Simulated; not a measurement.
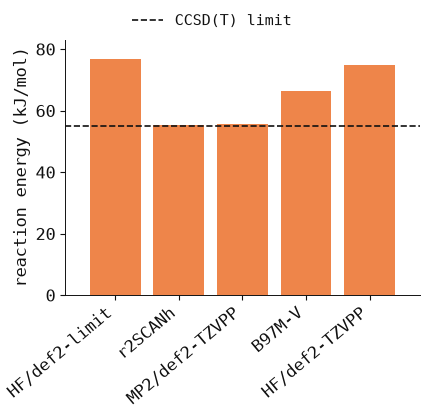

Electronic reaction energy of Si₂H₆SO₂ (O[SiH2]O[SiH2]S) + H₂Te ([TeH2]) → SiH₄TeS (S[SiH2][TeH]) + SiH₄O₂ (O[SiH2]O) (SMILES in brackets) at several levels (functionals in def2-TZVPP unless a basis is named), isolated molecules at PBE0-D4 triple-zeta geometries, minima by their frequencies, no zero-point or thermal terms. The line is frozen-core CCSD(T) at the basis limit (MP2 extrapolated from triple and quadruple zeta, plus CCSD(T) less MP2 in a smaller set). No dispersion term is added to r2SCANh. The distance of MP2/def2-TZVPP to the limit includes basis error. Core potentials past Kr. The limit lies 7.6 kJ/mol from CCSD(T)/def2-TZVPP, so the line itself is uncertain by a part of that.

Q: Which level comes closest to the line (CCSD(T) limit), and which misses most?

A: Closest r2SCANh (55.4 kJ/mol), against 55.1 kJ/mol; farthest HF/def2-limit (76.9 kJ/mol).

Q: Give the values.

A:
```tsv
level	kJ/mol	less CCSD(T) limit
HF/def2-limit	76.9	21.8
r2SCANh	55.4	0.3
MP2/def2-TZVPP	55.5	0.4
B97M-V	66.5	11.4
HF/def2-TZVPP	74.8	19.7
CCSD(T) limit	55.1	0.0
```

Note: outer-core shells are correlated without core-valence functions, which makes the correlated values less sure; spin-orbit coupling is left out, and with Te it can shift these values; one conformer of each flexible molecule.
